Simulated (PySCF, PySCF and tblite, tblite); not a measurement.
# C₈H₁₂O: conformers and averaged spectra, part 2 of 3

PySCF and tblite. Atoms count from 0. The steps go on from the part before.

### Step 5. Shieldings, conformer 1: WP04/6-31G*

What the job is given:

```
{"job": {"xc": "WP04", "basis": "6-31G*", "kind": "nmr", "pop": true}, "charge": 0, "multiplicity": 1}
O      0.330172     3.179519    -0.253082
C      0.465321     2.033743    -0.578390
C      0.511996     0.857288     0.351659
C      1.804309     0.045143     0.147440
C      1.373385    -1.412132     0.303480
C      0.010992    -1.441514    -0.382616
C     -0.623214    -0.125948     0.035929
C     -1.872825    -0.107582     0.862927
C     -1.916875     0.335855    -0.568853
H      0.563409     1.748723    -1.646019
H      0.433421     1.216765     1.381352
H      2.580033     0.334403     0.853899
H      2.185249     0.207433    -0.863485
H      1.260634    -1.656016     1.360744
H      2.086998    -2.104703    -0.139840
H      0.139150    -1.469261    -1.467832
H     -0.591777    -2.299282    -0.087543
H     -1.971648     0.647412     1.628408
H     -2.329865    -1.051121     1.121418
H     -2.396176    -0.309790    -1.289885
H     -2.051610     1.388007    -0.770184
```

The program printed:

```text
coarse grid: 17216 points
cycle   1  E = -396.5151640007  dE =  1.273e+00  |g| = 1.127e+00  |ddm| = 4.322e+00
cycle   2  E = -395.6454446023  dE =  8.697e-01  |g| = 2.297e+00  |ddm| = 3.542e+00
cycle   3  E = -396.7590400479  dE = -1.114e+00  |g| = 4.010e-01  |ddm| = 2.878e+00
cycle   4  E = -396.7957413290  dE = -3.670e-02  |g| = 1.266e-01  |ddm| = 5.319e-01
cycle   5  E = -396.7991238871  dE = -3.383e-03  |g| = 4.047e-02  |ddm| = 1.549e-01
cycle   6  E = -396.7994928673  dE = -3.690e-04  |g| = 1.111e-02  |ddm| = 4.465e-02
cycle   7  E = -396.7995208059  dE = -2.794e-05  |g| = 2.767e-03  |ddm| = 1.148e-02
cycle   8  E = -396.7995224310  dE = -1.625e-06  |g| = 7.725e-04  |ddm| = 3.186e-03
final grid: 165336 points
cycle   9  E = -396.6990163388  dE = -7.116e-05  |g| = 1.175e-02  |ddm| = 4.935e-02
cycle  10  E = -396.6989572258  dE =  5.911e-05  |g| = 2.018e-02  |ddm| = 3.100e-02
cycle  11  E = -396.6990477834  dE = -9.056e-05  |g| = 4.875e-03  |ddm| = 2.065e-02
cycle  12  E = -396.6990526126  dE = -4.829e-06  |g| = 4.394e-04  |ddm| = 4.041e-03
cycle  13  E = -396.6990526490  dE = -3.635e-08  |g| = 2.040e-04  |ddm| = 6.474e-04
cycle  14  E = -396.6990526585  dE = -9.567e-09  |g| = 4.602e-05  |ddm| = 2.099e-04
cycle  15  E = -396.6990526590  dE = -4.613e-10  |g| = 1.515e-05  |ddm| = 5.468e-05
converged SCF energy = -396.6990526590

GIAO shielding tensors (ppm)
atom      isotropic    diamagn.    paramagn.     s11        s22        s33       span
  0 O     -238.684     395.061    -633.745   -724.720   -343.425    352.092   1076.812
  1 C       -0.092     254.280    -254.371    -89.128     -2.809     91.662    180.790
  2 C      130.470     248.896    -118.425    116.870    131.229    143.312     26.442
  3 C      154.355     248.852     -94.496    127.254    163.184    172.628     45.374
  4 C      155.677     247.644     -91.968    134.216    165.605    167.210     32.994
  5 C      146.586     249.593    -103.007    120.331    151.930    167.496     47.165
  6 C      159.951     242.176     -82.225    126.938    142.284    210.632     83.694
  7 C      169.274     257.537     -88.264    131.442    172.709    203.671     72.228
  8 C      175.970     258.258     -82.287    146.789    174.981    206.140     59.350
  9 H       23.375      30.196      -6.821     19.517     22.969     27.639      8.122
 10 H       30.217      33.328      -3.111     26.285     29.498     34.868      8.583
 11 H       30.685      29.961       0.724     26.374     28.440     37.243     10.869
 12 H       30.771      31.664      -0.893     27.194     28.692     36.427      9.233
 13 H       30.751      31.177      -0.426     27.105     28.555     36.593      9.488
 14 H       30.852      29.550       1.302     26.810     28.176     37.571     10.762
 15 H       30.600      32.397      -1.798     25.758     29.691     36.350     10.593
 16 H       31.260      31.637      -0.377     26.604     30.282     36.893     10.289
 17 H       32.153      32.678      -0.526     26.653     29.589     40.216     13.563
 18 H       31.975      32.120      -0.145     26.808     29.400     39.717     12.909
 19 H       32.061      31.964       0.096     26.706     29.299     40.177     13.471
 20 H       31.962      32.535      -0.573     26.550     29.817     39.518     12.969
```

Wall time 96 s (1 thread of Intel Xeon at 2.50GHz, shared host); peak memory 0.75 GiB.

This run: HOMO -8.06 eV, LUMO -2.46 eV; dipole 3.16 D.

The fields below are evaluated on a grid from the run's orbitals.

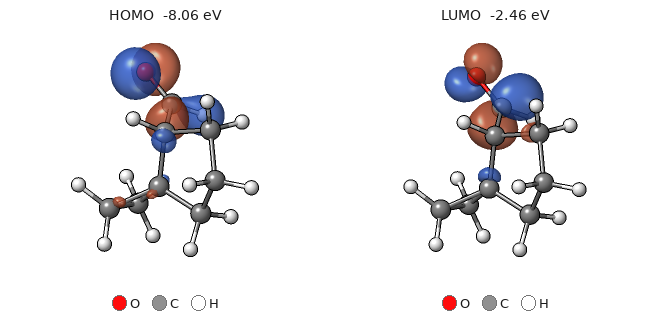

Frontier orbitals at WP04/6-31G*; each surface holds 70 % of the orbital's density, blue and red mark the sign.

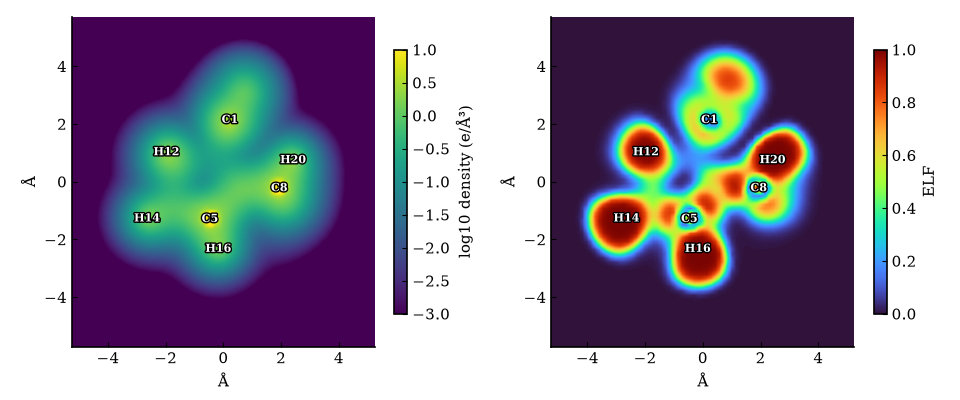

Density (left) and ELF (right) in a plane through or near 7 of the atoms.

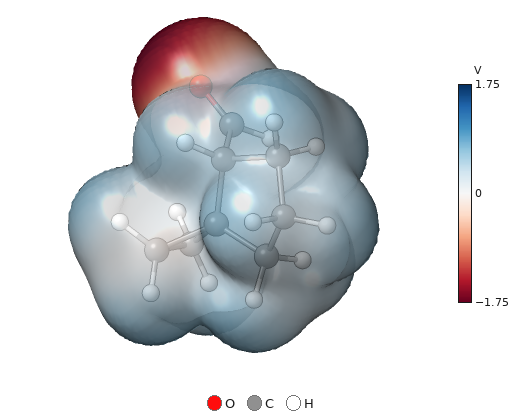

The potential that a unit positive charge feels on the 0.002 e/bohr³ surface, from -1.75 V near O0 to 0.81 V near H12.

### Step 6. Single-point energy, conformer 1: PBE0/def2-SVP

Changed since step 5:

```diff
@@ -1,2 +1,2 @@
-{"job": {"xc": "WP04", "basis": "6-31G*", "kind": "nmr", "pop": true}, "charge": 0, "multiplicity": 1}
+{"job": {"xc": "PBE0", "basis": "def2-SVP", "kind": "sp"}, "charge": 0, "multiplicity": 1}
 O      0.330172     3.179519    -0.253082
```

The program printed:

```text
coarse grid: 17216 points
cycle   1  E = -386.3318253928  dE =  1.392e+00  |g| = 7.797e-01  |ddm| = 4.838e+00
cycle   2  E = -385.9859959952  dE =  3.458e-01  |g| = 1.540e+00  |ddm| = 3.282e+00
cycle   3  E = -386.4589175689  dE = -4.729e-01  |g| = 1.650e-01  |ddm| = 2.536e+00
cycle   4  E = -386.4650421944  dE = -6.125e-03  |g| = 6.416e-02  |ddm| = 2.940e-01
cycle   5  E = -386.4659770204  dE = -9.348e-04  |g| = 1.624e-02  |ddm| = 9.925e-02
cycle   6  E = -386.4660337798  dE = -5.676e-05  |g| = 4.830e-03  |ddm| = 2.299e-02
cycle   7  E = -386.4660389246  dE = -5.145e-06  |g| = 1.046e-03  |ddm| = 7.313e-03
final grid: 165336 points
cycle   8  E = -386.5308050455  dE = -4.262e-05  |g| = 1.261e-02  |ddm| = 5.828e-02
cycle   9  E = -386.5307331169  dE =  7.193e-05  |g| = 2.261e-02  |ddm| = 4.026e-02
cycle  10  E = -386.5308397871  dE = -1.067e-04  |g| = 2.900e-03  |ddm| = 2.854e-02
cycle  11  E = -386.5308416399  dE = -1.853e-06  |g| = 2.350e-04  |ddm| = 3.344e-03
cycle  12  E = -386.5308416499  dE = -9.999e-09  |g| = 1.264e-04  |ddm| = 5.686e-04
cycle  13  E = -386.5308416535  dE = -3.592e-09  |g| = 2.952e-05  |ddm| = 1.732e-04
cycle  14  E = -386.5308416537  dE = -1.972e-10  |g| = 7.502e-06  |ddm| = 4.629e-05
converged SCF energy = -386.5308416537
```

Wall time 45 s (1 thread of Intel Xeon at 2.50GHz, shared host); peak memory 0.66 GiB.

This run: HOMO -7.05 eV, LUMO -0.31 eV; dipole 2.98 D.

### Step 7. Shieldings, conformer 2: WP04/6-31G*

What the job is given:

```
{"job": {"xc": "WP04", "basis": "6-31G*", "kind": "nmr", "pop": false}, "charge": 0, "multiplicity": 1}
O     -1.419887     2.399119     1.183215
C     -0.401566     1.890419     0.808771
C     -0.266163     0.961100    -0.372819
C     -1.605382     0.306132    -0.714250
C     -1.680780    -0.839380     0.294143
C     -0.244586    -1.372506     0.383949
C      0.646930    -0.223615    -0.077603
C      1.828699    -0.507092    -0.958408
C      2.037236    -0.047800     0.453971
H      0.557310     2.096329     1.323986
H      0.127235     1.572131    -1.192753
H     -1.586834    -0.078989    -1.734110
H     -2.432580     1.005783    -0.608949
H     -2.388375    -1.610505    -0.005443
H     -1.995063    -0.444439     1.261036
H      0.000689    -1.687859     1.398791
H     -0.114126    -2.234183    -0.273318
H      2.060303     0.182886    -1.756505
H      2.049831    -1.536189    -1.199163
H      2.397838    -0.764109     1.176772
H      2.420350     0.949713     0.608216
```

The program printed:

```text
coarse grid: 17216 points
cycle   1  E = -396.5084227564  dE =  1.281e+00  |g| = 1.133e+00  |ddm| = 4.325e+00
cycle   2  E = -395.6129406540  dE =  8.955e-01  |g| = 2.316e+00  |ddm| = 3.484e+00
cycle   3  E = -396.7588169922  dE = -1.146e+00  |g| = 3.932e-01  |ddm| = 2.813e+00
cycle   4  E = -396.7936269401  dE = -3.481e-02  |g| = 1.277e-01  |ddm| = 5.250e-01
cycle   5  E = -396.7970993221  dE = -3.472e-03  |g| = 3.773e-02  |ddm| = 1.594e-01
cycle   6  E = -396.7974119637  dE = -3.126e-04  |g| = 1.176e-02  |ddm| = 4.356e-02
cycle   7  E = -396.7974438308  dE = -3.187e-05  |g| = 2.519e-03  |ddm| = 1.164e-02
cycle   8  E = -396.7974450875  dE = -1.257e-06  |g| = 7.854e-04  |ddm| = 2.929e-03
final grid: 165336 points
cycle   9  E = -396.6963849552  dE = -6.429e-05  |g| = 1.235e-02  |ddm| = 4.861e-02
cycle  10  E = -396.6963180430  dE =  6.691e-05  |g| = 2.147e-02  |ddm| = 3.323e-02
cycle  11  E = -396.6964196284  dE = -1.016e-04  |g| = 4.973e-03  |ddm| = 2.192e-02
cycle  12  E = -396.6964247369  dE = -5.109e-06  |g| = 4.150e-04  |ddm| = 4.117e-03
cycle  13  E = -396.6964247671  dE = -3.021e-08  |g| = 2.026e-04  |ddm| = 5.933e-04
cycle  14  E = -396.6964247766  dE = -9.486e-09  |g| = 4.349e-05  |ddm| = 2.124e-04
cycle  15  E = -396.6964247770  dE = -4.139e-10  |g| = 1.368e-05  |ddm| = 5.308e-05
converged SCF energy = -396.6964247770

GIAO shielding tensors (ppm)
atom      isotropic    diamagn.    paramagn.     s11        s22        s33       span
  0 O     -249.557     396.796    -646.353   -782.627   -351.040    384.997   1167.625
  1 C       -3.969     253.817    -257.786    -86.460    -19.065     93.619    180.079
  2 C      129.118     250.499    -121.381    114.955    125.532    146.868     31.913
  3 C      155.578     248.931     -93.353    135.002    163.473    168.259     33.256
  4 C      157.242     248.100     -90.857    133.040    168.093    170.595     37.555
  5 C      149.331     249.192     -99.860    121.129    151.240    175.625     54.496
  6 C      160.153     241.552     -81.398    127.787    146.729    205.943     78.156
  7 C      167.102     257.917     -90.815    129.017    171.072    201.218     72.200
  8 C      175.275     257.871     -82.596    148.135    172.585    205.105     56.970
  9 H       22.944      29.867      -6.924     20.369     20.811     27.652      7.283
 10 H       30.847      31.986      -1.139     26.278     30.370     35.893      9.616
 11 H       30.996      31.728      -0.731     27.349     28.806     36.834      9.484
 12 H       30.014      30.831      -0.817     26.266     27.335     36.440     10.174
 13 H       31.022      30.102       0.920     26.644     28.637     37.783     11.139
 14 H       30.992      32.017      -1.026     27.103     29.210     36.661      9.558
 15 H       30.975      31.988      -1.012     25.853     30.605     36.468     10.615
 16 H       30.968      32.118      -1.150     25.385     30.846     36.672     11.288
 17 H       31.990      32.537      -0.547     27.084     29.082     39.803     12.719
 18 H       32.016      32.159      -0.143     27.156     29.539     39.353     12.197
 19 H       31.918      31.980      -0.062     26.523     29.342     39.889     13.366
 20 H       31.383      32.508      -1.126     26.071     28.423     39.654     13.583
```

Wall time 65 s (1 thread of Intel Xeon at 2.50GHz, shared host); peak memory 0.78 GiB.

Key values: HOMO -8.08 eV, LUMO -2.61 eV; dipole 2.67 D.

### Step 8. Single-point energy, conformer 2: PBE0/def2-SVP

Changed since step 7:

```diff
@@ -1,2 +1,2 @@
-{"job": {"xc": "WP04", "basis": "6-31G*", "kind": "nmr", "pop": false}, "charge": 0, "multiplicity": 1}
+{"job": {"xc": "PBE0", "basis": "def2-SVP", "kind": "sp"}, "charge": 0, "multiplicity": 1}
 O     -1.419887     2.399119     1.183215
```

The program printed:

```text
coarse grid: 17216 points
cycle   1  E = -386.3299622011  dE =  1.396e+00  |g| = 7.797e-01  |ddm| = 4.857e+00
cycle   2  E = -385.9782209175  dE =  3.517e-01  |g| = 1.546e+00  |ddm| = 3.196e+00
cycle   3  E = -386.4585815576  dE = -4.804e-01  |g| = 1.628e-01  |ddm| = 2.451e+00
cycle   4  E = -386.4644615174  dE = -5.880e-03  |g| = 6.438e-02  |ddm| = 2.982e-01
cycle   5  E = -386.4654034312  dE = -9.419e-04  |g| = 1.525e-02  |ddm| = 1.080e-01
cycle   6  E = -386.4654520249  dE = -4.859e-05  |g| = 4.996e-03  |ddm| = 2.290e-02
cycle   7  E = -386.4654576163  dE = -5.591e-06  |g| = 9.674e-04  |ddm| = 6.869e-03
final grid: 165336 points
cycle   8  E = -386.5299845576  dE = -4.017e-05  |g| = 1.315e-02  |ddm| = 6.512e-02
cycle   9  E = -386.5299075000  dE =  7.706e-05  |g| = 2.352e-02  |ddm| = 4.584e-02
cycle  10  E = -386.5300220883  dE = -1.146e-04  |g| = 3.038e-03  |ddm| = 3.137e-02
cycle  11  E = -386.5300241477  dE = -2.059e-06  |g| = 2.177e-04  |ddm| = 3.318e-03
cycle  12  E = -386.5300241552  dE = -7.544e-09  |g| = 1.308e-04  |ddm| = 5.638e-04
cycle  13  E = -386.5300241591  dE = -3.884e-09  |g| = 2.738e-05  |ddm| = 1.842e-04
cycle  14  E = -386.5300241593  dE = -1.713e-10  |g| = 6.637e-06  |ddm| = 4.107e-05
converged SCF energy = -386.5300241593
```

Run time: 43 s. Hardware: 1 thread of Intel Xeon at 2.50GHz, shared host; peak memory 0.67 GiB.

Key values: HOMO -7.07 eV, LUMO -0.50 eV; dipole 2.52 D.

### Step 9. Shieldings, conformer 3: WP04/6-31G*

What the job is given:

```
{"job": {"xc": "WP04", "basis": "6-31G*", "kind": "nmr", "pop": false}, "charge": 0, "multiplicity": 1}
O     -1.053896    -2.449918    -1.285136
C     -0.716592    -2.054612    -0.205551
C     -0.794820    -0.632506     0.275072
C     -1.689320     0.252207    -0.598376
C     -1.098574     1.648955    -0.440566
C      0.406141     1.391289    -0.471665
C      0.583501     0.053541     0.234382
C      1.533710    -0.091803     1.383909
C      1.864326    -0.708911     0.057346
H     -0.295671    -2.752905     0.547447
H     -1.153084    -0.644738     1.310561
H     -2.735291     0.196630    -0.300558
H     -1.606692    -0.079811    -1.634436
H     -1.387058     2.068902     0.524833
H     -1.422732     2.330766    -1.224892
H      0.746124     1.308564    -1.506582
H      0.975910     2.184413     0.011919
H      1.261394    -0.749716     2.196342
H      2.096068     0.774177     1.700019
H      2.637353    -0.244499    -0.537183
H      1.840284    -1.783083    -0.037356
```

The program printed:

```text
coarse grid: 17216 points
cycle   1  E = -396.5048491979  dE =  1.281e+00  |g| = 1.136e+00  |ddm| = 4.320e+00
cycle   2  E = -395.5476012358  dE =  9.572e-01  |g| = 2.377e+00  |ddm| = 3.771e+00
cycle   3  E = -396.7569832966  dE = -1.209e+00  |g| = 3.903e-01  |ddm| = 3.115e+00
cycle   4  E = -396.7911202546  dE = -3.414e-02  |g| = 1.360e-01  |ddm| = 5.251e-01
cycle   5  E = -396.7950637727  dE = -3.944e-03  |g| = 3.928e-02  |ddm| = 1.626e-01
cycle   6  E = -396.7954039906  dE = -3.402e-04  |g| = 1.253e-02  |ddm| = 4.601e-02
cycle   7  E = -396.7954402291  dE = -3.624e-05  |g| = 2.755e-03  |ddm| = 1.237e-02
cycle   8  E = -396.7954417653  dE = -1.536e-06  |g| = 8.168e-04  |ddm| = 3.125e-03
final grid: 165336 points
cycle   9  E = -396.6960235903  dE = -6.950e-05  |g| = 1.171e-02  |ddm| = 4.300e-02
cycle  10  E = -396.6959677692  dE =  5.582e-05  |g| = 1.984e-02  |ddm| = 3.037e-02
cycle  11  E = -396.6960549567  dE = -8.719e-05  |g| = 4.821e-03  |ddm| = 1.989e-02
cycle  12  E = -396.6960597103  dE = -4.754e-06  |g| = 4.492e-04  |ddm| = 4.095e-03
cycle  13  E = -396.6960597467  dE = -3.641e-08  |g| = 2.161e-04  |ddm| = 6.454e-04
cycle  14  E = -396.6960597575  dE = -1.084e-08  |g| = 4.645e-05  |ddm| = 2.219e-04
cycle  15  E = -396.6960597580  dE = -4.756e-10  |g| = 1.449e-05  |ddm| = 5.444e-05
converged SCF energy = -396.6960597580

GIAO shielding tensors (ppm)
atom      isotropic    diamagn.    paramagn.     s11        s22        s33       span
  0 O     -246.162     397.651    -643.813   -775.948   -349.546    387.008   1162.956
  1 C       -1.360     252.316    -253.676    -90.107    -18.111    104.137    194.245
  2 C      131.907     250.492    -118.584    111.507    138.399    145.815     34.309
  3 C      155.808     249.270     -93.463    131.277    164.830    171.317     40.040
  4 C      157.428     248.186     -90.758    138.285    166.756    167.244     28.959
  5 C      146.578     249.327    -102.750    118.137    151.160    170.436     52.299
  6 C      158.894     241.582     -82.688    126.602    141.570    208.511     81.909
  7 C      167.769     257.996     -90.227    133.040    172.051    198.217     65.177
  8 C      174.506     257.957     -83.451    147.681    173.993    201.844     54.163
  9 H       23.212      28.600      -5.387     19.392     22.179     28.067      8.675
 10 H       29.866      32.626      -2.760     24.300     30.385     34.913     10.614
 11 H       31.087      30.392       0.694     27.169     28.507     37.583     10.413
 12 H       30.006      32.622      -2.616     25.559     28.628     35.831     10.272
 13 H       30.915      31.356      -0.441     27.150     28.810     36.784      9.633
 14 H       30.949      29.818       1.131     27.006     28.201     37.641     10.635
 15 H       30.656      32.589      -1.933     25.722     29.987     36.259     10.537
 16 H       31.225      31.690      -0.465     26.366     30.599     36.711     10.345
 17 H       31.901      32.691      -0.789     26.907     29.081     39.715     12.808
 18 H       31.800      32.096      -0.297     26.744     29.393     39.262     12.518
 19 H       32.255      32.216       0.039     26.954     29.462     40.350     13.396
 20 H       31.744      32.856      -1.112     26.147     29.938     39.148     13.002
```

It took 53 s on 1 thread of Intel Xeon at 2.50GHz, shared host; peak memory 0.76 GiB.

In short: HOMO -8.12 eV, LUMO -2.58 eV; dipole 2.70 D.

### Step 10. Single-point energy, conformer 3: PBE0/def2-SVP

Changed since step 9:

```diff
@@ -1,2 +1,2 @@
-{"job": {"xc": "WP04", "basis": "6-31G*", "kind": "nmr", "pop": false}, "charge": 0, "multiplicity": 1}
+{"job": {"xc": "PBE0", "basis": "def2-SVP", "kind": "sp"}, "charge": 0, "multiplicity": 1}
 O     -1.053896    -2.449918    -1.285136
```

The program printed:

```text
coarse grid: 17216 points
cycle   1  E = -386.3268296106  dE =  1.396e+00  |g| = 7.832e-01  |ddm| = 4.854e+00
cycle   2  E = -385.9613188176  dE =  3.655e-01  |g| = 1.568e+00  |ddm| = 3.092e+00
cycle   3  E = -386.4568705695  dE = -4.956e-01  |g| = 1.600e-01  |ddm| = 2.365e+00
cycle   4  E = -386.4625418863  dE = -5.671e-03  |g| = 6.445e-02  |ddm| = 2.722e-01
cycle   5  E = -386.4634880095  dE = -9.461e-04  |g| = 1.538e-02  |ddm| = 9.342e-02
cycle   6  E = -386.4635377459  dE = -4.974e-05  |g| = 5.154e-03  |ddm| = 2.309e-02
cycle   7  E = -386.4635436869  dE = -5.941e-06  |g| = 1.025e-03  |ddm| = 6.555e-03
final grid: 165336 points
cycle   8  E = -386.5290358192  dE = -3.966e-05  |g| = 1.260e-02  |ddm| = 5.331e-02
cycle   9  E = -386.5289660722  dE =  6.975e-05  |g| = 2.244e-02  |ddm| = 3.753e-02
cycle  10  E = -386.5290703500  dE = -1.043e-04  |g| = 2.928e-03  |ddm| = 2.561e-02
cycle  11  E = -386.5290722583  dE = -1.908e-06  |g| = 2.299e-04  |ddm| = 3.301e-03
cycle  12  E = -386.5290722669  dE = -8.683e-09  |g| = 1.342e-04  |ddm| = 5.130e-04
cycle  13  E = -386.5290722711  dE = -4.106e-09  |g| = 2.836e-05  |ddm| = 1.800e-04
cycle  14  E = -386.5290722712  dE = -1.816e-10  |g| = 7.116e-06  |ddm| = 4.328e-05
converged SCF energy = -386.5290722712
```

It took 37 s on 1 thread of Intel Xeon at 2.50GHz, shared host; peak memory 0.65 GiB.

Key values: HOMO -7.11 eV, LUMO -0.45 eV; dipole 2.56 D.

[end of part 2 of 3]
